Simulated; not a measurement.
## Cr(110) / 3 layers Fe(110) / Cr(110): conductance against the length of the lead

A convergence study of Cr(110) / 3 layers Fe(110) / Cr(110) over the length of the lead.

Program: an electronic-structure code. Level of theory: plane-wave DFT, PBE, PAW files, collinear spin; ballistic transport by layer matching (Landauer), zero bias. Results are calculated unless marked as measured.

## (1) Set-up

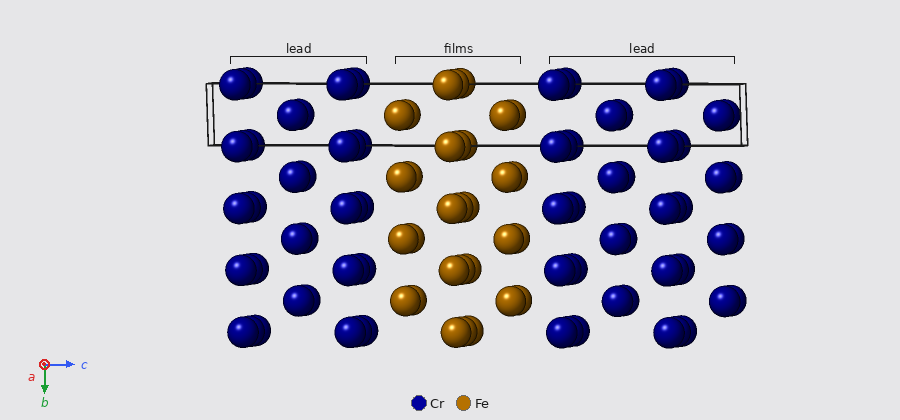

Start, viewed from the side, with the c axis across the page; chromium blue, iron orange. 2×4×1 cells are drawn. Some periodic images of atoms are drawn too.

The cell holds 10 atoms: 7 Cr and 3 Fe. Cell: a = 2.498 Å, b = 2.498 Å, c = 20.282 Å, α = 90.0°, β = 90.0°, γ = 109.5°. It derives from Cr and Fe. Regions: lead, 7 atoms (7 Cr); films, 3 atoms (3 Fe). The structure is stacked along c, and the current runs across the ab planes.

## (2) Rung 2

This rung of a ladder sets the length of the lead to 7 layers, coarser than advised. Energies from -0.27 to 0.27 eV in steps of 0.036 eV cover the slope of the Fermi function at 300 K, so the program can form a conductance.

Input file input.yaml:

```yaml
crystal:
  lattice:
    - [1.44195, -2.0392252463, 0.0]
    - [1.44195, 2.0392252463, 0.0]
    - [0.0, 0.0, 20.2821863037]
  atoms:
    - { symbol: Cr, position: [0.0, 0.0, 0.050271337] }
    - { symbol: Cr, position: [0.5, 0.5, 0.1508140111] }
    - { symbol: Cr, position: [0.0, 0.0, 0.2513566851] }
    - { symbol: Fe, position: [0.5, 0.5, 0.3509949024], spin: 3.0 }
    - { symbol: Fe, position: [0.0, 0.0, 0.449728663], spin: 3.0 }
    - { symbol: Fe, position: [0.5, 0.5, 0.5484624236], spin: 3.0 }
    - { symbol: Cr, position: [0.0, 0.0, 0.6481006409] }
    - { symbol: Cr, position: [0.5, 0.5, 0.7486433149] }
    - { symbol: Cr, position: [0.0, 0.0, 0.8491859889] }
    - { symbol: Cr, position: [0.5, 0.5, 0.949728663] }
magnetization:
  spin_polarized: true
kpoints:
  mp_grid: { grid: [13, 13, 2] }
hamiltonian:
  xc: pbe
scf:
  occupations: { method: fermi_dirac, width: 0.1 }
output:
  transmission:
    leads: [[0, 1]]
    kmesh: [20, 20]
    e_range: [-0.27, 0.27]
    de: 0.036
```

The run is started by

```
$ dft run input.yaml --threads 4 --pin off --max-ram 8192MiB --backend cpu --events-out ev --progress --plain --runs-dir out
```

Numbers of over 12 decimals in the logs are rounded to 6 here.

Log:

```text
Engine: dft, aarch64-unknown-linux-gnu
Pseudopotentials: kind: paw
Pseudopotential: Cr, paw, valence charge 14, recommended cutoff 420 eV (normal), Cr.paw
Pseudopotential: Fe, paw, valence charge 16, recommended cutoff 420 eV (normal), Fe.paw
Functional definition: PBE
  parameter kappa = 0.804
  parameter beta = 0.066725
  exchange = pbe_x(kappa = kappa, mu = beta*pi^2/3)
  correlation = pbe_c(beta = beta)
Crystal: 10 atoms, lattice volume = 119.278 Å³
Basis set: ecut = 420 eV, 2313 PW (Γ)
Bands: 93, of which v1, the nominal top of the filled ones, is band 73 counted from 1 (72 counted from 0)
Symmetry: 8 space group operations
Space group: Cmmm (ITA 65), of the structure as read, at distance tolerance 4.9e-5 Å
Magnetic group: BNS 65.481 (UNI 579), of the structure as read, at distance tolerance 4.9e-5 Å
k-points: 98 of 338
Non-local potential: Cr, projectors of the file, l = 0: 3, l = 1: 2, l = 2: 3, l = 3: 1
Non-local potential: Fe, projectors of the file, l = 0: 3, l = 1: 2, l = 2: 3, l = 3: 1
PAW form: soft (Blöchl's): semilocal exchange-correlation on the pseudo side does not see the compensation charge
PAW one-centre angular grid: Cr, 590 points (default); XC on 64 Gauss nodes
PAW one-centre angular grid: Fe, 590 points (default); XC on 64 Gauss nodes
Initial density: superposition of atomic densities (chi_scale 0.1, normalization cell)
Starting moments: Σ|m| = 9 μB on 3 of 10 sites
Initial wavefunctions: pseudopotential atomic-orbital guess
Functional: x = pbe(κ = 0.804, μ = 0.219515), c = pbe(β = 0.066725)
SCF iter   1: F=—  HF=-37100.916725 eV  |F-HF|=—  |Δ(HF+E_count)|=         —  Δρ=1.18e-1 (↑1.18e-1 ↓1.09e-1)  dr2=5.12e1  dr2_m=1.29e0  M=6.381 μB ∫|m|=6.890 μB  β_m=0.30  ethr=3.10e-3  ⟨swp⟩=4.2  Hψ=52273  notcnv=0
Mixer restart at iter 1: flushing history
preconditioner: auto → Kerker (q_TF=auto, 2.822 Å⁻¹)  [metal: Δε(μ)=0.001 eV  Ē_g=4.620 eV  σ=0.100 eV  W_gap=0.00  n_scr=38 (ndim 8)  ℏωp=27.6 eV  f_vac=0.000  D(μ)=5.33/eV (n_scr^D=46)]
spin=Collinear: Kerker preconditioning applied to the charge; magnetization (m = ρ↑ − ρ↓) channel mixes plain (no charge-response kernel on spin).
SCF iter   2: F=—  HF=-37088.475791 eV  |F-HF|=—  |Δ(HF+E_count)|=    1.24e1  Δρ=6.20e-2 (↑6.20e-2 ↓5.96e-2)  dr2=1.83e1  dr2_m=4.49e-1  M=6.464 μB ∫|m|=7.104 μB  β_m=0.45  ethr=3.10e-3  ⟨swp⟩=2.9  Hψ=38642  notcnv=0  defer=57
SCF iter   3: F=—  HF=-37085.254839 eV  |F-HF|=—  |Δ(HF+E_count)|=    3.22e0  Δρ=1.69e-2 (↑1.56e-2 ↓1.69e-2)  dr2=3.03e0  dr2_m=5.10e-2  M=6.357 μB ∫|m|=7.238 μB  β_m=0.65  ethr=3.10e-3  ⟨swp⟩=3.2  Hψ=44929  notcnv=0  defer=43
SCF iter   4: F=—  HF=-37085.589569 eV  |F-HF|=—  |Δ(HF+E_count)|=   3.35e-1  Δρ=1.46e-2 (↑1.46e-2 ↓7.07e-3)  dr2=3.37e0  dr2_m=1.88e-2  M=6.366 μB ∫|m|=7.396 μB  β_m=0.55  ethr=2.08e-3  ⟨swp⟩=2.6  Hψ=30191  notcnv=0  defer=1
SCF iter   5: F=—  HF=-37085.522091 eV  |F-HF|=—  |Δ(HF+E_count)|=   6.75e-2  Δρ=4.01e-3 (↑4.01e-3 ↓2.41e-3)  dr2=1.16e0  dr2_m=3.73e-3  M=6.290 μB ∫|m|=7.377 μB  β_m=0.67  ethr=2.08e-3  ⟨swp⟩=3.0  Hψ=24627  notcnv=0  defer=1
SCF iter   6: F=—  HF=-37085.534079 eV  |F-HF|=—  |Δ(HF+E_count)|=   1.20e-2  Δρ=4.32e-3 (↑3.48e-3 ↓4.32e-3)  dr2=1.45e-1  dr2_m=1.51e-3  M=6.265 μB ∫|m|=7.497 μB  β_m=0.83  ethr=7.98e-4  ⟨swp⟩=2.7  Hψ=26333  notcnv=0
SCF iter   7: F=—  HF=-37085.534790 eV  |F-HF|=—  |Δ(HF+E_count)|=   7.11e-4  Δρ=1.85e-3 (↑1.85e-3 ↓1.72e-3)  dr2=4.40e-2  dr2_m=4.21e-4  M=6.257 μB ∫|m|=7.490 μB  β_m=0.82  ethr=9.93e-5  ⟨swp⟩=2.5  Hψ=28811  notcnv=0
SCF iter   8: F=—  HF=-37085.534496 eV  |F-HF|=—  |Δ(HF+E_count)|=   2.93e-4  Δρ=1.38e-3 (↑1.38e-3 ↓1.05e-3)  dr2=1.60e-2  dr2_m=1.44e-4  M=6.262 μB ∫|m|=7.495 μB  β_m=0.67  ethr=3.01e-5  ⟨swp⟩=2.2  Hψ=26057  notcnv=0
SCF iter   9: F=—  HF=-37085.534178 eV  |F-HF|=—  |Δ(HF+E_count)|=   3.18e-4  Δρ=4.73e-4 (↑4.73e-4 ↓3.64e-4)  dr2=1.10e-3  dr2_m=1.07e-4  M=6.267 μB ∫|m|=7.503 μB  β_m=0.84  ethr=1.10e-5  ⟨swp⟩=2.1  Hψ=25220  notcnv=0
[...]
SCF iter  11: F=—  HF=-37085.534168 eV  |F-HF|=—  |Δ(HF+E_count)|=   2.18e-5  Δρ=1.18e-4 (↑1.18e-4 ↓6.92e-5)  dr2=3.60e-5  dr2_m=1.11e-6  M=6.268 μB ∫|m|=7.512 μB  β_m=0.56  ethr=2.95e-7  ⟨swp⟩=2.1  Hψ=29488  notcnv=0
SCF iter  12: F=—  HF=-37085.534164 eV  |F-HF|=—  |Δ(HF+E_count)|=   4.40e-6  Δρ=2.91e-5 (↑2.33e-5 ↓2.91e-5)  dr2=1.54e-6  dr2_m=4.35e-7  M=6.268 μB ∫|m|=7.513 μB  β_m=0.78  ethr=2.47e-8  ⟨swp⟩=2.0  Hψ=24691  notcnv=0
SCF iter  13: F=—  HF=-37085.534164 eV  |F-HF|=—  |Δ(HF+E_count)|=   7.16e-7  Δρ=1.79e-5 (↑1.79e-5 ↓1.15e-5)  dr2=6.08e-6  dr2_m=3.07e-8  M=6.268 μB ∫|m|=7.513 μB  β_m=0.78  ethr=1.06e-9  ⟨swp⟩=2.1  Hψ=27395  notcnv=0
SCF iter  14: F=—  HF=-37085.534164 eV  |F-HF|=—  |Δ(HF+E_count)|=   3.50e-8  Δρ=1.07e-5 (↑1.07e-5 ↓9.40e-6)  dr2=6.30e-7  dr2_m=7.76e-9  M=6.268 μB ∫|m|=7.514 μB  β_m=0.62  ethr=1.06e-9  ⟨swp⟩=2.0  Hψ=24398  notcnv=0
SCF iter  15: F=—  HF=-37085.534164 eV  |F-HF|=—  |Δ(HF+E_count)|=   2.65e-8  Δρ=4.74e-6 (↑4.74e-6 ↓1.85e-6)  dr2=5.37e-8  dr2_m=7.47e-9  M=6.268 μB ∫|m|=7.514 μB  β_m=0.62  ethr=4.31e-10  ⟨swp⟩=2.0  Hψ=24104  notcnv=0
SCF iter  16: F=—  HF=-37085.534164 eV  |F-HF|=—  |Δ(HF+E_count)|=   5.36e-9  Δρ=3.55e-6 (↑3.55e-6 ↓3.55e-6)  dr2=1.84e-7  dr2_m=5.74e-10  M=6.268 μB ∫|m|=7.514 μB  β_m=0.70  ethr=3.68e-11  ⟨swp⟩=2.0  Hψ=23981  notcnv=0
SCF iter  17: F=—  HF=-37085.534164 eV  |F-HF|=—  |Δ(HF+E_count)|=   2.58e-9  Δρ=2.40e-6 (↑2.40e-6 ↓2.01e-6)  dr2=1.61e-7  dr2_m=2.22e-10  M=6.268 μB ∫|m|=7.514 μB  β_m=0.66  ethr=3.68e-11  ⟨swp⟩=1.7  Hψ=19938  notcnv=0
iter 18 met the thresholds in force, and the SCF goes on: an eigenvalue changes by 0.90 meV, over its tolerance of 0.50 meV (output.eigenvalues, Limitations)
SCF iter  18: F=-37085.534164 eV  HF=-37085.534164 eV  |F-HF|=1.74e-8  |Δ(HF+E_count)|=   1.51e-9  Δρ=1.25e-6 (↑1.03e-6 ↓1.25e-6)  dr2=1.75e-8  dr2_m=2.73e-11  M=6.268 μB ∫|m|=7.514 μB  β_m=0.60  ethr=3.68e-11  ⟨swp⟩=1.8  Hψ=39538  notcnv=0
SCF iter  19: F=-37085.534164 eV  HF=-37085.534164 eV  |F-HF|=1.88e-9  |Δ(HF+E_count)|=  4.07e-10  Δρ=5.29e-7 (↑4.10e-7 ↓5.29e-7)  dr2=1.94e-9  dr2_m=1.78e-11  M=6.268 μB ∫|m|=7.514 μB  ethr=1.20e-11  ⟨swp⟩=1.0  Hψ=37376  notcnv=0
SCF 1 converged in 19 iterations: F = -37085.534164 eV  dr2 = 1.94e-9
  greatest PAW one-centre occupation: 1.002 electrons in one spin orbital (limit 2), on the Fe atom at site 4 (counted from 0), in its partial waves of l = 1
the search or the solves at the SCF's close seem to have found levels that the self-consistency loop had missed (the run counts 8). By its estimate they hold 2.65e-9 electrons. The energies and the density leave them out; if the run goes on with those levels, later outputs use occupations computed again with them
transmission: 579 of 5772 steps passed
transmission: 1155 of 5772 steps passed
[...]
transmission: 5772 of 5772 steps passed
SCF converged after 19 iterations
an eigenvalue changed by more than its tolerance at an iteration that met the thresholds in force, so the SCF went on 1 time: the last check found none over its tolerance
Magnetization: 6.2676 μB (76.1338 up, 69.8662 down)
Absolute magnetization: 7.5183 μB (∫|ρ↑−ρ↓|, with the PAW one-centre terms)
Spin contamination: 0.6442 ħ² per cell (⟨S²⟩ above its minimum at these occupations)
Per-site moments (μB) at R_I (Å): [(-0.00354798, 1.030231), (0.029364, 1.030231), (-0.170369, 1.024062), (2.179362, 1.017912), (2.406391, 1.017912), (2.179362, 1.017912), (-0.170369, 1.024062), (0.029364, 1.030231), (-0.00354798, 1.030231), (-0.00433615, 1.030231)]
Free energy (F): -37085.534164 eV
Harris-Foulkes:  -37085.534164 eV  (|F-HF|=1.88e-9)
Internal energy: -37085.283642 eV  (E = F + TS)
E sigma→0 (E₀):  -37085.408903 eV
Entropy (-TS):   -0.250522 eV (-25.052 meV/atom)
Fermi energy:    18.404149 eV
--- Per-component energies (eV) ---
  E_band       = -1756.526108
  E_kinetic    = 3445.227595
  E_local      = -15996.804218  (includes V_loc(G=0)·N_el)
  E_nonlocal   = 1202.228991
  E_hartree    = 6931.364931
  E_xc         = -1332.002846
  E_vxc        = -1703.438956  (∫ρ·V_xc dr)
  E_paw        = -12459.811361  (= ΣΔE_a)
  E_vpaw       = -2566.471773  (= ΣTr[D̂ρ^β])
  E_aug_tail   = 0.005181  (compensation charges beyond the density's cutoff)
  E_ewald      = -18875.491915
  E_smearing   = -0.250522  (= −TS)
  E_closure    = -0.000000  (closes the sum)
  Σ components = -37085.534164   (vs F -37085.534164, Δ=0.00e0)
--- Band table (eV; the first three rows and the last of 196) ---
  k-point 0 ↑: bands = [... 69 lower, 17.3312, 17.3571, 17.4413, 17.4882, 17.5570, 17.5891, 17.6243, 17.9299, ... 16 higher]
  k-point 1 ↑: bands = [... 69 lower, 17.3325, 17.4027, 17.4399, 17.4878, 17.5303, 17.6362, 17.6920, 17.7143, ... 16 higher]
  k-point 2 ↑: bands = [... 69 lower, 17.2634, 17.3415, 17.3482, 17.4652, 17.4704, 17.6294, 17.6688, 17.7984, ... 16 higher]
  k-point 97 ↓: bands = [... 69 lower, 19.0026, 19.3154, 19.4186, 19.4304, 19.5722, 19.5782, 19.7130, 20.3588, ... 16 higher]
--- Transmission ---
  basis      : 51 plane waves across, 26 finite elements along
  points     : 111, standing for a mesh of 20 x 20
  filling    : by the input's occupations and mesh, since the crystals that have channels conduct as metals do. If one of these is a semiconductor, that mesh has misplaced its level
  energies   : 16 from -0.270000 to 0.270000 eV about the Fermi level, 0.036000 eV apart; the leads are filled to 0.000000 eV, and channels, transmission and decay are at 0.018000 eV
  crystal 0  : Cr1, at the sites [0, 1], period 2.0392 Å, over 14.27 Å; its Hamiltonian steps by up to 3.7 meV
    offset         : up to 0.0000 Å between an atom of the period and one for which it stands
    filled         : 20.9 meV under the level at which it is neutral
    channels       : 9.250000e-1 up, 9.250000e-1 down
    conductance    : 1.1293e15 S/m² at 300 K; may be off by some 0.0 % by where its bands' edges are placed, 12.8 % from the k-mesh, 3.6 % from the distance to neutral
    slowest decay  : 0.0671 /Å at (0.4500, 0.1000)
  junction   : crystal 0 to crystal 0, -0.70 to 17.54 Å
    transmission   : 2.627957e-1 up, 5.913094e-1 down
    conductance    : 5.5377e14 S/m² at 300 K (5.4508e14 on every other point, 5.5321e14 on every other energy)
    error estimate : 0.1 % from the energy spacing and 0.1 % from band edges of the leads and from resonances (wavevectors taken as independent; lower de), 13.3 % from the k-mesh, 1.2 % from the steps of its leads' Hamiltonians or their offsets (lay more layers), 2.4 % from the distance to neutral
    resistance     : 6.8043e-4 Ω µm² beyond half of each lead's own
```

It took 4.6 min on 4 threads of Arm Neoverse N1, shared host; peak memory 1.7 GiB; 17 min of CPU time.

The run finished; it serves as a test, and its numbers are not taken as the result.

## (3) Rung 3

System of this step: Cr(110) / 3 layers Fe(110) / Cr(110). The cell holds 12 atoms: 9 Cr and 3 Fe. Its edges and angles: a = 2.498 Å, b = 2.498 Å, c = 24.361 Å, α = 90.0°, β = 90.0°, γ = 109.5°. It derives from Cr and Fe. Regions: lead, 9 atoms (9 Cr); films, 3 atoms (3 Fe). The structure is stacked along c, and the current runs across the ab planes.

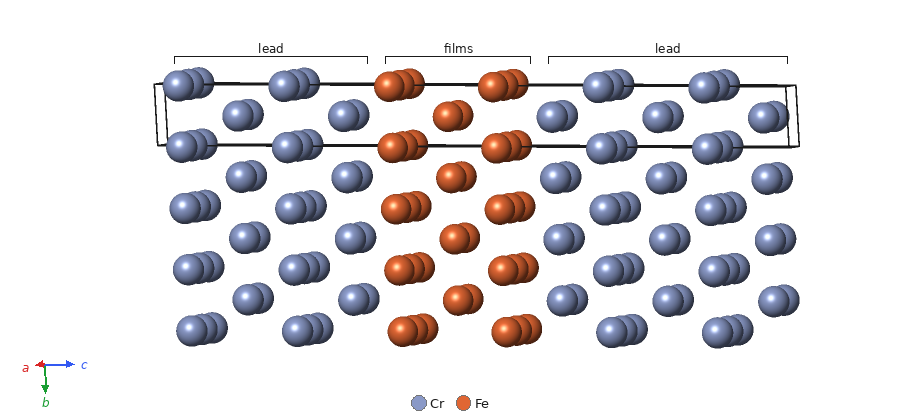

The cell of this step (chromium light blue, iron orange). 2×4×1 cells are drawn. Some periodic images of atoms are drawn too.

Input file input.yaml:

```yaml
crystal:
  lattice:
    - [1.44195, -2.0392252463, 0.0]
    - [1.44195, 2.0392252463, 0.0]
    - [0.0, 0.0, 24.3606367962]
  atoms:
    - { symbol: Cr, position: [0.0, 0.0, 0.0418549249] }
    - { symbol: Cr, position: [0.5, 0.5, 0.1255647746] }
    - { symbol: Cr, position: [0.0, 0.0, 0.2092746244] }
    - { symbol: Cr, position: [0.5, 0.5, 0.2929844742] }
    - { symbol: Fe, position: [0.0, 0.0, 0.3759412911], spin: 3.0 }
    - { symbol: Fe, position: [0.5, 0.5, 0.4581450751], spin: 3.0 }
    - { symbol: Fe, position: [0.0, 0.0, 0.5403488592], spin: 3.0 }
    - { symbol: Cr, position: [0.5, 0.5, 0.6233056761] }
    - { symbol: Cr, position: [0.0, 0.0, 0.7070155258] }
    - { symbol: Cr, position: [0.5, 0.5, 0.7907253756] }
    - { symbol: Cr, position: [0.0, 0.0, 0.8744352254] }
    - { symbol: Cr, position: [0.5, 0.5, 0.9581450751] }
magnetization:
  spin_polarized: true
kpoints:
  mp_grid: { grid: [13, 13, 1] }
hamiltonian:
  xc: pbe
scf:
  occupations: { method: fermi_dirac, width: 0.1 }
output:
  transmission:
    leads: [[0, 1]]
    kmesh: [20, 20]
    e_range: [-0.27, 0.27]
    de: 0.036
```

Log:

```text
[...]
Crystal: 12 atoms, lattice volume = 143.263 Å³
Basis set: ecut = 420 eV, 2795 PW (Γ)
Bands: 110, of which v1, the nominal top of the filled ones, is band 87 counted from 1 (86 counted from 0)
Symmetry: 8 space group operations
[...]
k-points: 49 of 169
[...]
Starting moments: Σ|m| = 9 μB on 3 of 12 sites
[...]
SCF iter   1: F=—  HF=-43861.039160 eV  |F-HF|=—  |Δ(HF+E_count)|=         —  Δρ=1.19e-1 (↑1.19e-1 ↓1.11e-1)  dr2=6.32e1  dr2_m=1.30e0  M=6.355 μB ∫|m|=6.882 μB  β_m=0.30  ethr=3.10e-3  ⟨swp⟩=4.3  Hψ=31305  notcnv=0
[...]
SCF iter  22: F=-43841.008646 eV  HF=-43841.008646 eV  |F-HF|=5.27e-8  |Δ(HF+E_count)|=  6.18e-10  Δρ=1.55e-6 (↑1.39e-6 ↓1.55e-6)  dr2=5.31e-8  dr2_m=7.12e-11  M=6.251 μB ∫|m|=7.544 μB  ethr=5.20e-12  ⟨swp⟩=1.0  Hψ=26246  notcnv=0
SCF 1 converged in 22 iterations: F = -43841.008646 eV  dr2 = 5.31e-8
[...]
transmission: 689 of 6882 steps passed
transmission: 1379 of 6882 steps passed
[...]
transmission: 6882 of 6882 steps passed
SCF converged after 22 iterations
[...]
Magnetization: 6.2509 μB (90.1254 up, 83.8746 down)
Absolute magnetization: 7.5473 μB (∫|ρ↑−ρ↓|, with the PAW one-centre terms)
[...]
Per-site moments (μB) at R_I (Å): [(-0.00464231, 1.030231), (-0.00807216, 1.030231), (0.030129, 1.030231), (-0.175064, 1.024062), (2.178534, 1.017912), (2.407825, 1.017912), (2.178534, 1.017912), (-0.175064, 1.024062), (0.030129, 1.030231), (-0.00807216, 1.030231), (-0.00464231, 1.030231), (0.00503452, 1.030231)]
Free energy (F): -43841.008646 eV
[...]
Internal energy: -43840.714492 eV  (E = F + TS)
E sigma→0 (E₀):  -43840.861569 eV
Entropy (-TS):   -0.294154 eV (-24.513 meV/atom)
Fermi energy:    18.431001 eV
[...]
--- Band table (eV; the first three rows and the last of 98) ---
  k-point 0 ↑: bands = [... 83 lower, 17.4319, 17.5088, 17.5379, 17.5487, 17.6136, 17.6334, 17.6745, 17.8919, ... 19 higher]
  k-point 1 ↑: bands = [... 83 lower, 17.3892, 17.4371, 17.4389, 17.5160, 17.5272, 17.6662, 17.7034, 17.8756, ... 19 higher]
  k-point 2 ↑: bands = [... 83 lower, 17.2465, 17.2777, 17.3696, 17.3977, 17.4378, 17.5754, 17.6097, 17.7515, ... 19 higher]
  k-point 48 ↓: bands = [... 83 lower, 19.1308, 19.2068, 19.3206, 19.4152, 19.4401, 19.4973, 19.7071, 19.9400, ... 19 higher]
--- Transmission ---
  basis      : 51 plane waves across, 31 finite elements along
  points     : 111, standing for a mesh of 20 x 20
[...]
filled         : 26.0 meV under the level at which it is neutral
    channels       : 9.350000e-1 up, 9.050000e-1 down
[...]
slowest decay  : 0.0611 /Å at (0.4500, 0.1000)
  junction   : crystal 0 to crystal 0, -0.70 to 21.62 Å
    transmission   : 2.591200e-1 up, 5.871953e-1 down
[...]
resistance     : 6.6725e-4 Ω µm² beyond half of each lead's own
```

Run time: 4.6 min. Hardware: 4 threads; peak memory 1.5 GiB; 17 min of CPU time.

Numbers from this step:

| Item | Value |
| --- | --- |
| free energy | -43841.0086 eV |
| energy at zero smearing | -43840.8616 eV |
| Fermi energy | 18.43 eV |
| magnetization | 6.251 μB |
| absolute magnetization | 7.547 μB |
| cell area | 5.881 Å² |
| step of the lead's potential | 2.2 meV |
| ballistic conductance of the lead | 1.12e15 S/m² |
| estimated errors of the lead's conductance | 0.1, 12.9, 4.5 % (band edges, k-mesh, distance from neutral) |
| lead conductance per cell | 0.8490 G₀ |
| conductance of the junction | 5.52e14 S/m² |
| junction conductance per cell | 0.4188 G₀ |
| estimated errors of the junction's conductance | 0.1, 0.4, 13.4, 0.7, 3 % (energy step, band edges, k-mesh, leads' steps, distance from neutral) |
| area resistance that the stack adds (contact term taken off, spin by spin) | 0.6673 fΩ m² |

Per spin. Table of transmission, zone mean by energy, zero at the Fermi level:

```tsv
energy (eV)	T up	T down
-0.270	0.326	0.586
-0.234	0.323	0.583
-0.198	0.285	0.559
-0.162	0.264	0.541
-0.126	0.258	0.536
-0.090	0.248	0.555
-0.054	0.231	0.569
-0.018	0.231	0.572
0.018	0.259	0.587
0.054	0.274	0.627
0.090	0.281	0.646
0.126	0.287	0.660
0.162	0.279	0.673
0.198	0.300	0.701
0.234	0.287	0.720
0.270	0.302	0.764
```

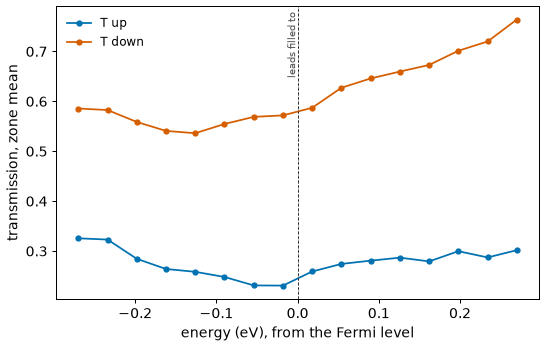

Transmission, zone mean, plotted against energy.

The lead's potential steps by 2.2 meV from period to period, small in itself. The program estimates the junction's conductance to 13 % from the k-mesh, 3 % from the leads' distance from neutral and 0.7 % from their steps.

(Continued in part 2 of 2.)

[Logs are printed without paths, hosts, clocks, repeated set-up lines and the standing remarks that a program may print on its own settings, such as how far it seeks lower states.]

[Hosts, paths, dates, database ids (printed as entryN), source tags and the programs' standing remarks are cut or masked in the printed files.]
